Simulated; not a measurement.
**Run report: ZrO₂, geometry relaxation (part 1 of 2)**

ZrO₂, SMILES [O]=[Zr]=[O], computed with CCSDT(Q)/B/STO-6G, RHF.

The atoms were displaced at random from an optimised geometry. Figures and captions count atoms from 1; the log counts them from 0 in places.

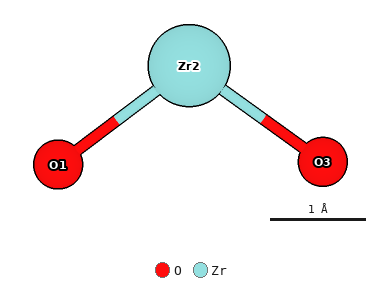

The starting structure (ball-and-stick view, seen at a tilt; atoms are numbered from 1 in the order of the input). Sticks mark near contacts. Bond lengths as drawn: O–Zr 1.75 to 1.76 Å.

## The input
```yaml
crystal:
  periodic: [false, false, false]
  atoms:
    - {symbol: O, position_ang: [0.551523, 1.240615, 0.389792]}
    - {symbol: Zr, position_ang: [0.373687, -0.495151, 0.292423]}
    - {symbol: O, position_ang: [-1.032379, -0.752766, -0.742555]}
basis:
  gaussian:
    orbitals: STO-6G.json
relax: {}
correlation:
  method: ccsdt_q_b
  electrons: outside_noble_gas
  diis_vectors: 3
```

Hardware: 1 thread of Arm Neoverse V2, 24 GiB of memory available, shared host.

Launch command:
```bash
dft run in.yaml --threads 1 --pin off --max-ram 2610MiB --events-out events.jsonl --progress --plain --runs-dir runs
```

## The program's output
```
The last accepted step is kept in runs//last_step.txt (removed where the run ends without a failure and the disk answers)
Functional definition: HF
  name "HF"
  exchange = exact_x
  correlation = 0
704 factors; integrals over basis functions are off by at most 3.3e-8 eV
mean field evaluation 1: about -99904.6372 eV, gradient 5.6e1 eV
mean field evaluation 2: about -99904.6609 eV, gradient 5.6e1 eV
mean field evaluation 4: about -99916.8291 eV, gradient 7.5e0 eV
mean field evaluation 8: about -99917.1659 eV, gradient 2.0e-1 eV
mean field evaluation 16: about -99904.6365 eV, gradient 5.6e1 eV
mean field evaluation 32: about -99909.5984 eV, gradient 3.8e0 eV
mean field evaluation 64: about -99906.8569 eV, gradient 2.7e-2 eV
mean field evaluation 96: about -99905.8389 eV, gradient 3.3e-3 eV
mean field evaluation 128: about -99906.5832 eV, gradient 4.7e-3 eV
mean field evaluation 160: about -99903.5367 eV, gradient 3.4e0 eV
mean field -99917.16195218 eV, -3671.8879754578 hartree, gradient 2.3e-6 eV, S^2 0.000000; 0 other end points of the search recorded, 0 dependent functions left out; unrestricted orbitals would lower it
mean field evaluation 192: about -99917.1546 eV, gradient 2.3e-1 eV
20 core orbitals not correlated: weight in the atoms' cores, before any rotation towards them, 0.922 or more for the frozen orbitals, at most 0.067 for the correlated occupied ones
reference -99917.16195218 eV, -3671.8879754578 hartree; 8, 8 occupied and 9, 9 virtual orbitals, 704 factors
second order -7.48936543 eV of doubles, -0.00000000 eV of singles
cycle   1  -5.52019216 eV  change     2.0e0 eV  update   3.2e-1
cycle   2  -7.04512455 eV  change    -1.5e0 eV  update   3.3e-1
cycle   3  -7.28051042 eV  change   -2.4e-1 eV  update   4.6e-2
cycle   4  -7.50233210 eV  change   -2.2e-1 eV  update   3.0e-2
cycle   5  -7.42639055 eV  change    7.6e-2 eV  update   2.1e-2
cycle   6  -7.42842631 eV  change   -2.0e-3 eV  update   1.2e-2
cycle   7  -7.44389258 eV  change   -1.5e-2 eV  update   8.3e-3
cycle   8  -7.44213900 eV  change    1.8e-3 eV  update   6.1e-3
cycle   9  -7.43850684 eV  change    3.6e-3 eV  update   3.5e-3
cycle  10  -7.44197625 eV  change   -3.5e-3 eV  update   2.5e-3
cycle  11  -7.43595516 eV  change    6.0e-3 eV  update   2.0e-3
cycle  12  -7.43663844 eV  change   -6.8e-4 eV  update   1.7e-3
cycle  13  -7.43590126 eV  change    7.4e-4 eV  update   6.9e-4
cycle  14  -7.43660973 eV  change   -7.1e-4 eV  update   5.5e-4
cycle  15  -7.43608627 eV  change    5.2e-4 eV  update   4.2e-4
cycle  16  -7.43581114 eV  change    2.8e-4 eV  update   3.0e-4
cycle  17  -7.43594153 eV  change   -1.3e-4 eV  update   1.8e-4
cycle  18  -7.43561608 eV  change    3.3e-4 eV  update   1.5e-4
cycle  19  -7.43575522 eV  change   -1.4e-4 eV  update   1.2e-4
cycle  20  -7.43565279 eV  change    1.0e-4 eV  update   8.1e-5
cycle  21  -7.43551925 eV  change    1.3e-4 eV  update   5.9e-5
cycle  22  -7.43563326 eV  change   -1.1e-4 eV  update   5.3e-5
cycle  23  -7.43560316 eV  change    3.0e-5 eV  update   1.8e-5
cycle  24  -7.43561688 eV  change   -1.4e-5 eV  update   1.1e-5
cycle  25  -7.43560540 eV  change    1.1e-5 eV  update   9.0e-6
cycle  26  -7.43560785 eV  change   -2.5e-6 eV  update   6.2e-6
cycle  27  -7.43561862 eV  change   -1.1e-5 eV  update   5.5e-6
cycle  28  -7.43560924 eV  change    9.4e-6 eV  update   4.8e-6
cycle  29  -7.43561468 eV  change   -5.4e-6 eV  update   2.6e-6
cycle  30  -7.43561374 eV  change    9.5e-7 eV  update   1.5e-6
perturbative correction 0.17460932 eV, 0.0064167742 hartree
the calculation of the forces begins
relax step   1: F+E_penalty+E_count = -99924.42295660 eV  Δ(F+E_penalty+E_count) = +0.000e0 eV  max|allowed force component| = 2.876e0 eV/Å  Δτ_max = 0.0000 Å  (240 SCF iters, accepted)
these checks for a lower state are left out or cut short: starts, cluster_reference, orbital_swaps, neighbouring_geometries, increment
704 factors; integrals over basis functions are off by at most 3.3e-8 eV
mean field -99916.93154457 eV, -3671.8795081344 hartree, gradient 2.1e-6 eV, S^2 0.000000; 0 other end points of the search recorded, 0 dependent functions left out; unrestricted orbitals would lower it
20 core orbitals not correlated: weight in the atoms' cores, before any rotation towards them, 0.941 or more for the frozen orbitals, at most 0.052 for the correlated occupied ones
reference -99916.93154457 eV, -3671.8795081344 hartree; 8, 8 occupied and 9, 9 virtual orbitals, 704 factors
second order -7.92109404 eV of doubles, -0.00000000 eV of singles
cycle   1  -5.58093190 eV  change     2.3e0 eV  update   3.5e-1
cycle   2  -7.34874740 eV  change    -1.8e0 eV  update   4.0e-1
cycle   3  -7.59759262 eV  change   -2.5e-1 eV  update   5.0e-2
cycle   4  -7.87303385 eV  change   -2.8e-1 eV  update   3.2e-2
cycle   5  -7.76160592 eV  change    1.1e-1 eV  update   2.4e-2
cycle   6  -7.76762914 eV  change   -6.0e-3 eV  update   1.3e-2
cycle   7  -7.78780678 eV  change   -2.0e-2 eV  update   9.3e-3
cycle   8  -7.78918698 eV  change   -1.4e-3 eV  update   6.1e-3
cycle   9  -7.78445246 eV  change    4.7e-3 eV  update   3.6e-3
cycle  10  -7.78847075 eV  change   -4.0e-3 eV  update   2.9e-3
cycle  11  -7.78149342 eV  change    7.0e-3 eV  update   1.9e-3
cycle  12  -7.78381250 eV  change   -2.3e-3 eV  update   1.8e-3
cycle  13  -7.78186907 eV  change    1.9e-3 eV  update   8.6e-4
cycle  14  -7.78280027 eV  change   -9.3e-4 eV  update   7.2e-4
cycle  15  -7.78214092 eV  change    6.6e-4 eV  update   5.2e-4
cycle  16  -7.78170071 eV  change    4.4e-4 eV  update   3.9e-4
cycle  17  -7.78202377 eV  change   -3.2e-4 eV  update   2.9e-4
cycle  18  -7.78161482 eV  change    4.1e-4 eV  update   2.3e-4
cycle  19  -7.78191529 eV  change   -3.0e-4 eV  update   1.7e-4
cycle  20  -7.78171874 eV  change    2.0e-4 eV  update   1.2e-4
cycle  21  -7.78151225 eV  change    2.1e-4 eV  update   1.0e-4
cycle  22  -7.78163312 eV  change   -1.2e-4 eV  update   7.7e-5
cycle  23  -7.78157920 eV  change    5.4e-5 eV  update   4.5e-5
cycle  24  -7.78161481 eV  change   -3.6e-5 eV  update   2.9e-5
cycle  25  -7.78158890 eV  change    2.6e-5 eV  update   2.9e-5
cycle  26  -7.78159233 eV  change   -3.4e-6 eV  update   1.5e-5
cycle  27  -7.78160260 eV  change   -1.0e-5 eV  update   1.2e-5
cycle  28  -7.78160515 eV  change   -2.6e-6 eV  update   1.0e-5
cycle  29  -7.78161532 eV  change   -1.0e-5 eV  update   7.9e-6
cycle  30  -7.78161446 eV  change    8.7e-7 eV  update   5.8e-6
cycle  31  -7.78162052 eV  change   -6.1e-6 eV  update   4.9e-6
cycle  32  -7.78162252 eV  change   -2.0e-6 eV  update   3.7e-6
cycle  33  -7.78161984 eV  change    2.7e-6 eV  update   2.6e-6
cycle  34  -7.78162380 eV  change   -4.0e-6 eV  update   1.7e-6
cycle  35  -7.78162128 eV  change    2.5e-6 eV  update   1.2e-6
cycle  36  -7.78162147 eV  change   -1.9e-7 eV  update   8.4e-7
perturbative correction 0.20780015 eV, 0.0076365148 hartree
the calculation of the forces begins
WARN: the results are in doubt because the forces depend on a large response of the orbitals (multiplier 0.012) and may be wrong
relax step   2: F+E_penalty+E_count = -99924.50536589 eV  Δ(F+E_penalty+E_count) = -8.241e-2 eV  max|allowed force component| = 8.112e-1 eV/Å  Δτ_max = 0.0744 Å  (48 SCF iters, accepted)
these checks for a lower state are left out or cut short: starts, cluster_reference, orbital_swaps, neighbouring_geometries, increment
704 factors; integrals over basis functions are off by at most 3.3e-8 eV
mean field -99917.04271122 eV, -3671.8835934334 hartree, gradient 1.7e-6 eV, S^2 0.000000; 0 other end points of the search recorded, 0 dependent functions left out; unrestricted orbitals would lower it
20 core orbitals not correlated: weight in the atoms' cores, before any rotation towards them, 0.936 or more for the frozen orbitals, at most 0.056 for the correlated occupied ones
reference -99917.04271122 eV, -3671.8835934334 hartree; 8, 8 occupied and 9, 9 virtual orbitals, 704 factors
second order -7.78605581 eV of doubles, -0.00000000 eV of singles
cycle   1  -5.57553867 eV  change     2.2e0 eV  update   3.4e-1
cycle   2  -7.26070419 eV  change    -1.7e0 eV  update   3.7e-1
cycle   3  -7.50053838 eV  change   -2.4e-1 eV  update   4.9e-2
cycle   4  -7.76343597 eV  change   -2.6e-1 eV  update   3.2e-2
cycle   5  -7.66541166 eV  change    9.8e-2 eV  update   2.3e-2
cycle   6  -7.66960477 eV  change   -4.2e-3 eV  update   1.3e-2
cycle   7  -7.68874139 eV  change   -1.9e-2 eV  update   9.0e-3
cycle   8  -7.68902996 eV  change   -2.9e-4 eV  update   6.2e-3
cycle   9  -7.68471668 eV  change    4.3e-3 eV  update   3.6e-3
cycle  10  -7.68857516 eV  change   -3.9e-3 eV  update   2.8e-3
cycle  11  -7.68174407 eV  change    6.8e-3 eV  update   2.0e-3
cycle  12  -7.68343169 eV  change   -1.7e-3 eV  update   1.8e-3
cycle  13  -7.68196436 eV  change    1.5e-3 eV  update   8.5e-4
cycle  14  -7.68283309 eV  change   -8.7e-4 eV  update   7.1e-4
cycle  15  -7.68231337 eV  change    5.2e-4 eV  update   5.3e-4
cycle  16  -7.68184835 eV  change    4.7e-4 eV  update   3.9e-4
cycle  17  -7.68214135 eV  change   -2.9e-4 eV  update   2.7e-4
cycle  18  -7.68175220 eV  change    3.9e-4 eV  update   2.2e-4
cycle  19  -7.68195560 eV  change   -2.0e-4 eV  update   1.7e-4
cycle  20  -7.68183466 eV  change    1.2e-4 eV  update   1.1e-4
cycle  21  -7.68160262 eV  change    2.3e-4 eV  update   9.9e-5
cycle  22  -7.68174454 eV  change   -1.4e-4 eV  update   8.2e-5
cycle  23  -7.68170427 eV  change    4.0e-5 eV  update   4.1e-5
cycle  24  -7.68171634 eV  change   -1.2e-5 eV  update   2.6e-5
cycle  25  -7.68172004 eV  change   -3.7e-6 eV  update   2.3e-5
cycle  26  -7.68171290 eV  change    7.1e-6 eV  update   1.4e-5
cycle  27  -7.68172833 eV  change   -1.5e-5 eV  update   1.2e-5
cycle  28  -7.68172381 eV  change    4.5e-6 eV  update   1.0e-5
cycle  29  -7.68173232 eV  change   -8.5e-6 eV  update   7.9e-6
cycle  30  -7.68173668 eV  change   -4.4e-6 eV  update   6.1e-6
cycle  31  -7.68173718 eV  change   -4.9e-7 eV  update   4.3e-6
cycle  32  -7.68174510 eV  change   -7.9e-6 eV  update   2.9e-6
cycle  33  -7.68174076 eV  change    4.3e-6 eV  update   2.3e-6
cycle  34  -7.68174187 eV  change   -1.1e-6 eV  update   1.3e-6
perturbative correction 0.19486042 eV, 0.0071609883 hartree
the calculation of the forces begins
```

Timing: the run behind this (3 atoms in its input) took 72 s of wall time on one thread of Arm Neoverse V2. The machine was shared with other jobs. The program was a development build.
